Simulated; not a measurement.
# Molecular dynamics of CH₉GaOSi (part 1 of 3)

CH₉GaOSi, computed with RKS PBE0-D4/def2-SVP.

It belongs to a series of runs on one base structure; here: dynamics from the highest image of the converged band. Figures and captions count atoms from 1; the log counts them from 0 in places.

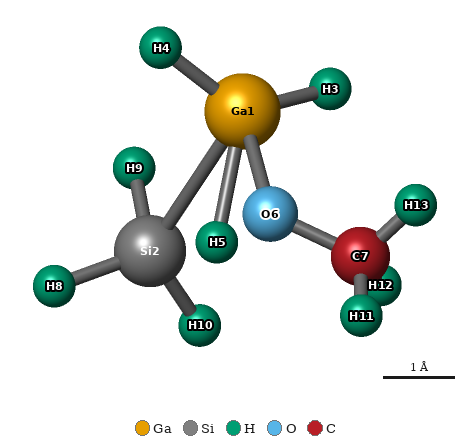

The input geometry (ball-and-stick view, seen at a tilt; atoms are numbered from 1 in the order of the input). Sticks mark near contacts.

The input:
```yaml
crystal:
  periodic: [false, false, false]
  atoms:
    - { symbol: Ga, position_ang: [-1.439142, -0.276058, 0.092266] }
    - { symbol: Si, position_ang: [0.786397, -1.724917, 0.619562] }
    - { symbol: H, position_ang: [-1.680062, -0.488744, -1.436479] }
    - { symbol: H, position_ang: [-2.340337, -0.547938, 1.331647] }
    - { symbol: H, position_ang: [0.364729, 0.030611, 0.565584] }
    - { symbol: O, position_ang: [-0.2337, 1.217132, 0.414027] }
    - { symbol: C, position_ang: [0.279828, 1.955012, -0.663327] }
    - { symbol: H, position_ang: [1.286833, -1.96124, 2.007886] }
    - { symbol: H, position_ang: [-0.208614, -2.816192, 0.320783] }
    - { symbol: H, position_ang: [1.905897, -1.890476, -0.358868] }
    - { symbol: H, position_ang: [0.98693, 2.714276, -0.291993] }
    - { symbol: H, position_ang: [0.816577, 1.312982, -1.390305] }
    - { symbol: H, position_ang: [-0.525438, 2.475354, -1.210882] }
basis:
  gaussian: { orbitals: def2-SVP }
hamiltonian:
  xc: pbe0
  dispersion: d4
md:
  timestep: 0.5
  n_steps: 200
  ensemble: nve
  temperature: 100.0
  initial_velocities: maxwell_boltzmann
  seed: 8087
```

Machine: 4 threads of Arm Neoverse N1, 16 GiB of memory available, shared host.

Command:
```bash
dft run input.yaml --threads 4 --pin off --max-ram 5120MiB --backend cpu --events-out ev --progress --plain --runs-dir out
```

What the program printed:
```
Engine: dft, aarch64-unknown-linux-gnu
Functional definition: PBE0
  parameter a = 0.25
  parameter kappa = 0.804
  parameter beta = 0.06672455060314922
  exchange = (1 - a)*pbe_x(kappa = kappa, mu = beta*pi^2/3) + a*exact_x
  correlation = pbe_c(beta = beta)
1315 factors; integrals over basis functions are off by at most 2.8e-4 eV
mean field evaluation 1: about -63454.9878 eV, gradient 4.6e1 eV
mean field evaluation 2: about -63445.5436 eV, gradient 8.4e1 eV
mean field evaluation 4: about -63459.1017 eV, gradient 3.9e0 eV
mean field evaluation 8: about -63459.1425 eV, gradient 4.8e-2 eV
mean field -63459.14252929 eV, -2332.0804737996 hartree, gradient 1.7e-5 eV, S^2 0.000000; 0 other end points of the search recorded, 0 dependent functions left out
the calculation of the forces begins
reference -63459.14256285 eV, -2332.0804750328 hartree; 34, 34 occupied and 89, 89 virtual orbitals, 1315 factors
md step     0: t =     0.00 fs  T =   100.0 K  F+E_penalty+E_count = -63459.37489098 eV  E_kin = 0.142186 eV  conserved = -63459.23270499 eV  (26 SCF iters)
these checks for a lower state are left out or cut short: starts, cluster_reference, orbital_swaps, neighbouring_geometries, increment
1315 factors; integrals over basis functions are off by at most 2.9e-4 eV
mean field evaluation 16: about -63459.1218 eV, gradient 5.8e-1 eV
mean field -63459.13990074 eV, -2332.0803772024 hartree, gradient 1.8e-5 eV, S^2 0.000000; 0 other end points of the search recorded, 0 dependent functions left out
the calculation of the forces begins
reference -63459.13993433 eV, -2332.0803784367 hartree; 34, 34 occupied and 89, 89 virtual orbitals, 1315 factors
md step     1: t =     0.50 fs  T =    98.2 K  F+E_penalty+E_count = -63459.37230023 eV  E_kin = 0.139623 eV  conserved = -63459.23267691 eV  (25 SCF iters)
[... from here on the SCF iterations and repeated set-up lines of each step are left out, up to the last step ...]
md step     2: t =     1.00 fs  T =    93.2 K  F+E_penalty+E_count = -63459.36506567 eV  E_kin = 0.132488 eV  conserved = -63459.23257812 eV  (25 SCF iters)
md step     3: t =     1.50 fs  T =    86.0 K  F+E_penalty+E_count = -63459.35476201 eV  E_kin = 0.122325 eV  conserved = -63459.23243663 eV  (25 SCF iters)
md step     4: t =     2.00 fs  T =    78.3 K  F+E_penalty+E_count = -63459.34360994 eV  E_kin = 0.111310 eV  conserved = -63459.23229999 eV  (25 SCF iters)
md step     5: t =     2.50 fs  T =    71.4 K  F+E_penalty+E_count = -63459.33373778 eV  E_kin = 0.101520 eV  conserved = -63459.23221731 eV  (25 SCF iters)
md step     6: t =     3.00 fs  T =    66.3 K  F+E_penalty+E_count = -63459.32643773 eV  E_kin = 0.094224 eV  conserved = -63459.23221365 eV  (25 SCF iters)
md step     7: t =     3.50 fs  T =    62.9 K  F+E_penalty+E_count = -63459.32178148 eV  E_kin = 0.089504 eV  conserved = -63459.23227779 eV  (25 SCF iters)
md step     8: t =     4.00 fs  T =    60.8 K  F+E_penalty+E_count = -63459.31878433 eV  E_kin = 0.086414 eV  conserved = -63459.23237000 eV  (25 SCF iters)
md step     9: t =     4.50 fs  T =    58.8 K  F+E_penalty+E_count = -63459.31600733 eV  E_kin = 0.083564 eV  conserved = -63459.23244349 eV  (25 SCF iters)
md step    10: t =     5.00 fs  T =    56.1 K  F+E_penalty+E_count = -63459.31227402 eV  E_kin = 0.079807 eV  conserved = -63459.23246722 eV  (25 SCF iters)
md step    11: t =     5.50 fs  T =    52.6 K  F+E_penalty+E_count = -63459.30717205 eV  E_kin = 0.074739 eV  conserved = -63459.23243350 eV  (25 SCF iters)
md step    12: t =     6.00 fs  T =    48.4 K  F+E_penalty+E_count = -63459.30119306 eV  E_kin = 0.068839 eV  conserved = -63459.23235398 eV  (25 SCF iters)
md step    13: t =     6.50 fs  T =    44.5 K  F+E_penalty+E_count = -63459.29555210 eV  E_kin = 0.063300 eV  conserved = -63459.23225248 eV  (26 SCF iters)
md step    14: t =     7.00 fs  T =    42.0 K  F+E_penalty+E_count = -63459.29182371 eV  E_kin = 0.059669 eV  conserved = -63459.23215495 eV  (26 SCF iters)
md step    15: t =     7.50 fs  T =    41.8 K  F+E_penalty+E_count = -63459.29154383 eV  E_kin = 0.059463 eV  conserved = -63459.23208114 eV  (26 SCF iters)
md step    16: t =     8.00 fs  T =    44.9 K  F+E_penalty+E_count = -63459.29588530 eV  E_kin = 0.063842 eV  conserved = -63459.23204322 eV  (28 SCF iters)
md step    17: t =     8.50 fs  T =    51.6 K  F+E_penalty+E_count = -63459.30545553 eV  E_kin = 0.073410 eV  conserved = -63459.23204589 eV  (28 SCF iters)
md step    18: t =     9.00 fs  T =    62.0 K  F+E_penalty+E_count = -63459.32023265 eV  E_kin = 0.088148 eV  conserved = -63459.23208458 eV  (28 SCF iters)
md step    19: t =     9.50 fs  T =    75.6 K  F+E_penalty+E_count = -63459.33964542 eV  E_kin = 0.107498 eV  conserved = -63459.23214705 eV  (28 SCF iters)
md step    20: t =    10.00 fs  T =    91.8 K  F+E_penalty+E_count = -63459.36277801 eV  E_kin = 0.130561 eV  conserved = -63459.23221750 eV  (28 SCF iters)
md step    21: t =    10.50 fs  T =   110.0 K  F+E_penalty+E_count = -63459.38864840 eV  E_kin = 0.156368 eV  conserved = -63459.23228036 eV  (27 SCF iters)
md step    22: t =    11.00 fs  T =   129.5 K  F+E_penalty+E_count = -63459.41647022 eV  E_kin = 0.184139 eV  conserved = -63459.23233126 eV  (26 SCF iters)
md step    23: t =    11.50 fs  T =   150.1 K  F+E_penalty+E_count = -63459.44574233 eV  E_kin = 0.213354 eV  conserved = -63459.23238842 eV  (26 SCF iters)
md step    24: t =    12.00 fs  T =   171.3 K  F+E_penalty+E_count = -63459.47600604 eV  E_kin = 0.243510 eV  conserved = -63459.23249575 eV  (27 SCF iters)
md step    25: t =    12.50 fs  T =   192.4 K  F+E_penalty+E_count = -63459.50623343 eV  E_kin = 0.273529 eV  conserved = -63459.23270472 eV  (27 SCF iters)
md step    26: t =    13.00 fs  T =   211.8 K  F+E_penalty+E_count = -63459.53413381 eV  E_kin = 0.301108 eV  conserved = -63459.23302615 eV  (27 SCF iters)
md step    27: t =    13.50 fs  T =   227.0 K  F+E_penalty+E_count = -63459.55610746 eV  E_kin = 0.322748 eV  conserved = -63459.23335932 eV  (27 SCF iters)
md step    28: t =    14.00 fs  T =   235.8 K  F+E_penalty+E_count = -63459.56878835 eV  E_kin = 0.335317 eV  conserved = -63459.23347098 eV  (27 SCF iters)
md step    29: t =    14.50 fs  T =   238.6 K  F+E_penalty+E_count = -63459.57233400 eV  E_kin = 0.339211 eV  conserved = -63459.23312265 eV  (26 SCF iters)
md step    30: t =    15.00 fs  T =   239.9 K  F+E_penalty+E_count = -63459.57345293 eV  E_kin = 0.341083 eV  conserved = -63459.23236974 eV  (27 SCF iters)
md step    31: t =    15.50 fs  T =   247.8 K  F+E_penalty+E_count = -63459.58404647 eV  E_kin = 0.352312 eV  conserved = -63459.23173398 eV  (27 SCF iters)
md step    32: t =    16.00 fs  T =   268.4 K  F+E_penalty+E_count = -63459.61348930 eV  E_kin = 0.381649 eV  conserved = -63459.23184053 eV  (27 SCF iters)
md step    33: t =    16.50 fs  T =   300.5 K  F+E_penalty+E_count = -63459.65997198 eV  E_kin = 0.427237 eV  conserved = -63459.23273542 eV  (27 SCF iters)
md step    34: t =    17.00 fs  T =   335.0 K  F+E_penalty+E_count = -63459.71007594 eV  E_kin = 0.476282 eV  conserved = -63459.23379407 eV  (26 SCF iters)
md step    35: t =    17.50 fs  T =   361.0 K  F+E_penalty+E_count = -63459.74770881 eV  E_kin = 0.513346 eV  conserved = -63459.23436293 eV  (27 SCF iters)
md step    36: t =    18.00 fs  T =   372.4 K  F+E_penalty+E_count = -63459.76372009 eV  E_kin = 0.529458 eV  conserved = -63459.23426167 eV  (27 SCF iters)
md step    37: t =    18.50 fs  T =   369.4 K  F+E_penalty+E_count = -63459.75898754 eV  E_kin = 0.525280 eV  conserved = -63459.23370708 eV  (27 SCF iters, 3 dispersion substeps)
md step    38: t =    19.00 fs  T =   357.7 K  F+E_penalty+E_count = -63459.74157088 eV  E_kin = 0.508563 eV  conserved = -63459.23300789 eV  (27 SCF iters, 3 dispersion substeps)
md step    39: t =    19.50 fs  T =   344.5 K  F+E_penalty+E_count = -63459.72215057 eV  E_kin = 0.489770 eV  conserved = -63459.23238077 eV  (27 SCF iters, 3 dispersion substeps)
md step    40: t =    20.00 fs  T =   336.6 K  F+E_penalty+E_count = -63459.71058193 eV  E_kin = 0.478653 eV  conserved = -63459.23192925 eV  (28 SCF iters, 3 dispersion substeps)
md step    41: t =    20.50 fs  T =   339.3 K  F+E_penalty+E_count = -63459.71409727 eV  E_kin = 0.482407 eV  conserved = -63459.23169033 eV  (27 SCF iters, 3 dispersion substeps)
md step    42: t =    21.00 fs  T =   355.1 K  F+E_penalty+E_count = -63459.73657082 eV  E_kin = 0.504886 eV  conserved = -63459.23168442 eV  (28 SCF iters, 3 dispersion substeps)
md step    43: t =    21.50 fs  T =   384.1 K  F+E_penalty+E_count = -63459.77812485 eV  E_kin = 0.546180 eV  conserved = -63459.23194518 eV  (27 SCF iters, 3 dispersion substeps)
md step    44: t =    22.00 fs  T =   423.5 K  F+E_penalty+E_count = -63459.83463952 eV  E_kin = 0.602121 eV  conserved = -63459.23251841 eV  (27 SCF iters, 3 dispersion substeps)
md step    45: t =    22.50 fs  T =   466.9 K  F+E_penalty+E_count = -63459.89723146 eV  E_kin = 0.663827 eV  conserved = -63459.23340458 eV  (27 SCF iters, 3 dispersion substeps)
md step    46: t =    23.00 fs  T =   505.1 K  F+E_penalty+E_count = -63459.95258683 eV  E_kin = 0.718149 eV  conserved = -63459.23443740 eV  (27 SCF iters, 3 dispersion substeps)
md step    47: t =    23.50 fs  T =   528.1 K  F+E_penalty+E_count = -63459.98597695 eV  E_kin = 0.750843 eV  conserved = -63459.23513361 eV  (27 SCF iters, 3 dispersion substeps)
md step    48: t =    24.00 fs  T =   530.3 K  F+E_penalty+E_count = -63459.98878750 eV  E_kin = 0.754010 eV  conserved = -63459.23477729 eV  (27 SCF iters, 3 dispersion substeps)
md step    49: t =    24.50 fs  T =   517.3 K  F+E_penalty+E_count = -63459.96863268 eV  E_kin = 0.735555 eV  conserved = -63459.23307781 eV  (27 SCF iters, 3 dispersion substeps)
md step    50: t =    25.00 fs  T =   507.1 K  F+E_penalty+E_count = -63459.95210255 eV  E_kin = 0.721018 eV  conserved = -63459.23108435 eV  (27 SCF iters, 3 dispersion substeps)
md step    51: t =    25.50 fs  T =   518.9 K  F+E_penalty+E_count = -63459.96850383 eV  E_kin = 0.737806 eV  conserved = -63459.23069745 eV  (26 SCF iters, 3 dispersion substeps)
md step    52: t =    26.00 fs  T =   556.2 K  F+E_penalty+E_count = -63460.02321588 eV  E_kin = 0.790795 eV  conserved = -63459.23242120 eV  (26 SCF iters, 3 dispersion substeps)
md step    53: t =    26.50 fs  T =   602.3 K  F+E_penalty+E_count = -63460.09094952 eV  E_kin = 0.856319 eV  conserved = -63459.23463096 eV  (26 SCF iters, 3 dispersion substeps)
md step    54: t =    27.00 fs  T =   634.9 K  F+E_penalty+E_count = -63460.13832661 eV  E_kin = 0.902686 eV  conserved = -63459.23564039 eV  (26 SCF iters, 3 dispersion substeps)
md step    55: t =    27.50 fs  T =   642.4 K  F+E_penalty+E_count = -63460.14856395 eV  E_kin = 0.913358 eV  conserved = -63459.23520586 eV  (26 SCF iters, 3 dispersion substeps)
md step    56: t =    28.00 fs  T =   627.7 K  F+E_penalty+E_count = -63460.12656271 eV  E_kin = 0.892547 eV  conserved = -63459.23401540 eV  (26 SCF iters, 3 dispersion substeps)
md step    57: t =    28.50 fs  T =   602.7 K  F+E_penalty+E_count = -63460.08967339 eV  E_kin = 0.856907 eV  conserved = -63459.23276604 eV  (27 SCF iters, 3 dispersion substeps)
md step    58: t =    29.00 fs  T =   580.4 K  F+E_penalty+E_count = -63460.05710840 eV  E_kin = 0.825275 eV  conserved = -63459.23183361 eV  (27 SCF iters, 3 dispersion substeps)
md step    59: t =    29.50 fs  T =   571.3 K  F+E_penalty+E_count = -63460.04365262 eV  E_kin = 0.812305 eV  conserved = -63459.23134713 eV  (27 SCF iters, 3 dispersion substeps)
md step    60: t =    30.00 fs  T =   580.8 K  F+E_penalty+E_count = -63460.05717273 eV  E_kin = 0.825841 eV  conserved = -63459.23133136 eV  (27 SCF iters, 3 dispersion substeps)
md step    61: t =    30.50 fs  T =   609.2 K  F+E_penalty+E_count = -63460.09795855 eV  E_kin = 0.866167 eV  conserved = -63459.23179131 eV  (27 SCF iters, 3 dispersion substeps)
md step    62: t =    31.00 fs  T =   651.2 K  F+E_penalty+E_count = -63460.15864527 eV  E_kin = 0.925931 eV  conserved = -63459.23271377 eV  (27 SCF iters, 3 dispersion substeps)
md step    63: t =    31.50 fs  T =   696.8 K  F+E_penalty+E_count = -63460.22467952 eV  E_kin = 0.990687 eV  conserved = -63459.23399264 eV  (26 SCF iters, 3 dispersion substeps)
md step    64: t =    32.00 fs  T =   732.3 K  F+E_penalty+E_count = -63460.27652594 eV  E_kin = 1.041259 eV  conserved = -63459.23526652 eV  (27 SCF iters, 3 dispersion substeps)
md step    65: t =    32.50 fs  T =   745.5 K  F+E_penalty+E_count = -63460.29582122 eV  E_kin = 1.060014 eV  conserved = -63459.23580727 eV  (27 SCF iters, 3 dispersion substeps)
md step    66: t =    33.00 fs  T =   732.7 K  F+E_penalty+E_count = -63460.27656777 eV  E_kin = 1.041763 eV  conserved = -63459.23480452 eV  (26 SCF iters, 3 dispersion substeps)
md step    67: t =    33.50 fs  T =   706.0 K  F+E_penalty+E_count = -63460.23616370 eV  E_kin = 1.003786 eV  conserved = -63459.23237748 eV  (26 SCF iters, 3 dispersion substeps)
md step    68: t =    34.00 fs  T =   690.2 K  F+E_penalty+E_count = -63460.21172278 eV  E_kin = 0.981367 eV  conserved = -63459.23035573 eV  (26 SCF iters, 3 dispersion substeps)
md step    69: t =    34.50 fs  T =   704.8 K  F+E_penalty+E_count = -63460.23291997 eV  E_kin = 1.002158 eV  conserved = -63459.23076192 eV  (26 SCF iters, 3 dispersion substeps)
md step    70: t =    35.00 fs  T =   746.0 K  F+E_penalty+E_count = -63460.29390476 eV  E_kin = 1.060711 eV  conserved = -63459.23319341 eV  (26 SCF iters, 3 dispersion substeps)
md step    71: t =    35.50 fs  T =   790.1 K  F+E_penalty+E_count = -63460.35882381 eV  E_kin = 1.123438 eV  conserved = -63459.23538542 eV  (26 SCF iters, 3 dispersion substeps)
md step    72: t =    36.00 fs  T =   814.2 K  F+E_penalty+E_count = -63460.39366222 eV  E_kin = 1.157705 eV  conserved = -63459.23595723 eV  (26 SCF iters, 3 dispersion substeps)
md step    73: t =    36.50 fs  T =   810.5 K  F+E_penalty+E_count = -63460.38752943 eV  E_kin = 1.152360 eV  conserved = -63459.23516941 eV  (26 SCF iters, 3 dispersion substeps)
md step    74: t =    37.00 fs  T =   785.4 K  F+E_penalty+E_count = -63460.35065198 eV  E_kin = 1.116779 eV  conserved = -63459.23387253 eV  (27 SCF iters, 3 dispersion substeps)
md step    75: t =    37.50 fs  T =   752.2 K  F+E_penalty+E_count = -63460.30228231 eV  E_kin = 1.069592 eV  conserved = -63459.23269062 eV  (27 SCF iters, 3 dispersion substeps)
md step    76: t =    38.00 fs  T =   723.6 K  F+E_penalty+E_count = -63460.26082280 eV  E_kin = 1.028924 eV  conserved = -63459.23189910 eV  (25 SCF iters, 3 dispersion substeps)
md step    77: t =    38.50 fs  T =   708.5 K  F+E_penalty+E_count = -63460.23893709 eV  E_kin = 1.007360 eV  conserved = -63459.23157754 eV  (25 SCF iters, 3 dispersion substeps)
md step    78: t =    39.00 fs  T =   710.4 K  F+E_penalty+E_count = -63460.24184569 eV  E_kin = 1.010100 eV  conserved = -63459.23174567 eV  (26 SCF iters, 3 dispersion substeps)
md step    79: t =    39.50 fs  T =   727.5 K  F+E_penalty+E_count = -63460.26683361 eV  E_kin = 1.034416 eV  conserved = -63459.23241712 eV  (25 SCF iters, 3 dispersion substeps)
md step    80: t =    40.00 fs  T =   752.3 K  F+E_penalty+E_count = -63460.30318399 eV  E_kin = 1.069627 eV  conserved = -63459.23355673 eV  (25 SCF iters, 3 dispersion substeps)
md step    81: t =    40.50 fs  T =   772.4 K  F+E_penalty+E_count = -63460.33318427 eV  E_kin = 1.098240 eV  conserved = -63459.23494428 eV  (26 SCF iters, 3 dispersion substeps)
md step    82: t =    41.00 fs  T =   773.8 K  F+E_penalty+E_count = -63460.33623787 eV  E_kin = 1.100252 eV  conserved = -63459.23598621 eV  (25 SCF iters, 3 dispersion substeps)
md step    83: t =    41.50 fs  T =   747.4 K  F+E_penalty+E_count = -63460.29846444 eV  E_kin = 1.062710 eV  conserved = -63459.23575401 eV  (27 SCF iters, 3 dispersion substeps)
md step    84: t =    42.00 fs  T =   698.0 K  F+E_penalty+E_count = -63460.22621408 eV  E_kin = 0.992476 eV  conserved = -63459.23373812 eV  (26 SCF iters, 3 dispersion substeps)
md step    85: t =    42.50 fs  T =   647.5 K  F+E_penalty+E_count = -63460.15169517 eV  E_kin = 0.920598 eV  conserved = -63459.23109746 eV  (25 SCF iters, 3 dispersion substeps)
md step    86: t =    43.00 fs  T =   621.8 K  F+E_penalty+E_count = -63460.11439415 eV  E_kin = 0.884114 eV  conserved = -63459.23028014 eV  (25 SCF iters, 3 dispersion substeps)
md step    87: t =    43.50 fs  T =   628.9 K  F+E_penalty+E_count = -63460.12628691 eV  E_kin = 0.894168 eV  conserved = -63459.23211931 eV  (26 SCF iters, 3 dispersion substeps)
md step    88: t =    44.00 fs  T =   651.0 K  F+E_penalty+E_count = -63460.16035473 eV  E_kin = 0.925694 eV  conserved = -63459.23466102 eV  (25 SCF iters, 3 dispersion substeps)
md step    89: t =    44.50 fs  T =   662.4 K  F+E_penalty+E_count = -63460.17761915 eV  E_kin = 0.941801 eV  conserved = -63459.23581859 eV  (26 SCF iters, 3 dispersion substeps)
md step    90: t =    45.00 fs  T =   648.9 K  F+E_penalty+E_count = -63460.15790579 eV  E_kin = 0.922578 eV  conserved = -63459.23532753 eV  (25 SCF iters, 3 dispersion substeps)
md step    91: t =    45.50 fs  T =   613.2 K  F+E_penalty+E_count = -63460.10592642 eV  E_kin = 0.871894 eV  conserved = -63459.23403255 eV  (25 SCF iters, 3 dispersion substeps)
md step    92: t =    46.00 fs  T =   567.8 K  F+E_penalty+E_count = -63460.04000297 eV  E_kin = 0.807275 eV  conserved = -63459.23272747 eV  (25 SCF iters, 3 dispersion substeps)
md step    93: t =    46.50 fs  T =   526.2 K  F+E_penalty+E_count = -63459.97992031 eV  E_kin = 0.748124 eV  conserved = -63459.23179604 eV  (26 SCF iters, 3 dispersion substeps)
md step    94: t =    47.00 fs  T =   498.6 K  F+E_penalty+E_count = -63459.94030725 eV  E_kin = 0.708961 eV  conserved = -63459.23134658 eV  (26 SCF iters, 3 dispersion substeps)
md step    95: t =    47.50 fs  T =   490.2 K  F+E_penalty+E_count = -63459.92833234 eV  E_kin = 0.696937 eV  conserved = -63459.23139539 eV  (25 SCF iters, 3 dispersion substeps)
md step    96: t =    48.00 fs  T =   500.2 K  F+E_penalty+E_count = -63459.94315051 eV  E_kin = 0.711196 eV  conserved = -63459.23195490 eV  (25 SCF iters, 3 dispersion substeps)
md step    97: t =    48.50 fs  T =   522.4 K  F+E_penalty+E_count = -63459.97577609 eV  E_kin = 0.742766 eV  conserved = -63459.23301026 eV  (25 SCF iters, 3 dispersion substeps)
md step    98: t =    49.00 fs  T =   545.3 K  F+E_penalty+E_count = -63460.00972535 eV  E_kin = 0.775331 eV  conserved = -63459.23439392 eV  (25 SCF iters, 3 dispersion substeps)
md step    99: t =    49.50 fs  T =   554.7 K  F+E_penalty+E_count = -63460.02431138 eV  E_kin = 0.788723 eV  conserved = -63459.23558823 eV  (25 SCF iters, 3 dispersion substeps)
md step   100: t =    50.00 fs  T =   539.8 K  F+E_penalty+E_count = -63460.00319892 eV  E_kin = 0.767513 eV  conserved = -63459.23568574 eV  (25 SCF iters, 3 dispersion substeps)
md step   101: t =    50.50 fs  T =   502.1 K  F+E_penalty+E_count = -63459.94788495 eV  E_kin = 0.713891 eV  conserved = -63459.23399378 eV  (26 SCF iters, 3 dispersion substeps)
md step   102: t =    51.00 fs  T =   460.6 K  F+E_penalty+E_count = -63459.88620965 eV  E_kin = 0.654883 eV  conserved = -63459.23132644 eV  (25 SCF iters, 3 dispersion substeps)
md step   103: t =    51.50 fs  T =   441.9 K  F+E_penalty+E_count = -63459.85841849 eV  E_kin = 0.628306 eV  conserved = -63459.23011227 eV  (26 SCF iters, 3 dispersion substeps)
```

Timing: the PBE0-D4/def2-SVP dynamics run behind this (13 atoms in its input) took 11 min (wall time) on 4 threads of Arm Neoverse N1. The machine was shared, and the program was a development build.
